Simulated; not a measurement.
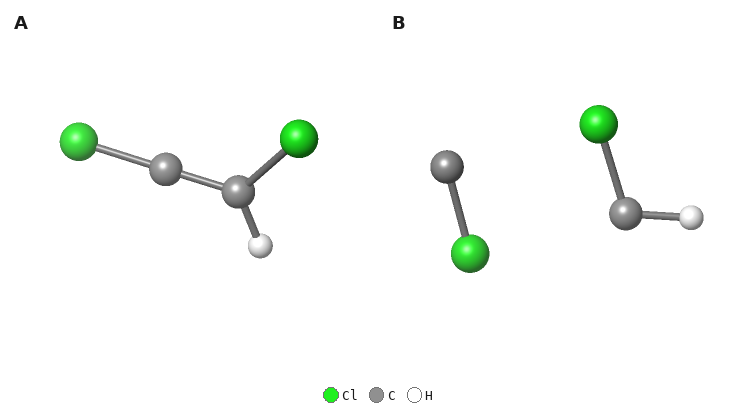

2 stationary structures of one formula. The species has charge +1 and is a spin singlet. Geometries: PBE0-D4/def2-TZVP. Electronic energies: PBE0-D4/def2-TZVP, without zero-point energy. No frequency run is at hand to confirm each as a minimum.

Question: Which structure is the most stable?

Answer: A is lowest (Cs); B lies 461.1 kJ/mol above it (Cs).

Give E(B) − E(A) in kJ/mol at these levels too: PBE0-D4/def2-TZVPP; ωB97M-V/def2-TZVPP; PBE-D4/def2-TZVPP; RHF-CCSD(T) (frozen core)/def2-TZVPP; B3LYP-D4/def2-TZVPP; PBE0-D4/def2-TZVP; r2SCAN-D4/def2-TZVPP.

```csv
level,E(B) − E(A) (kJ/mol)
PBE0-D4/def2-TZVPP,+461.0
ωB97M-V/def2-TZVPP,+442.9
PBE-D4/def2-TZVPP,+432.8
RHF-CCSD(T) (frozen core)/def2-TZVPP,+429.0
B3LYP-D4/def2-TZVPP,+438.6
PBE0-D4/def2-TZVP,+461.1
r2SCAN-D4/def2-TZVPP,+442.3
```

Timing: 14 timed runs behind this (inputs of 5 atoms) took 1.7 to 26 s of wall time each (median 3.2 s), on 2 threads of Arm Neoverse V1. The hosts were shared with other jobs. The program was a development build.
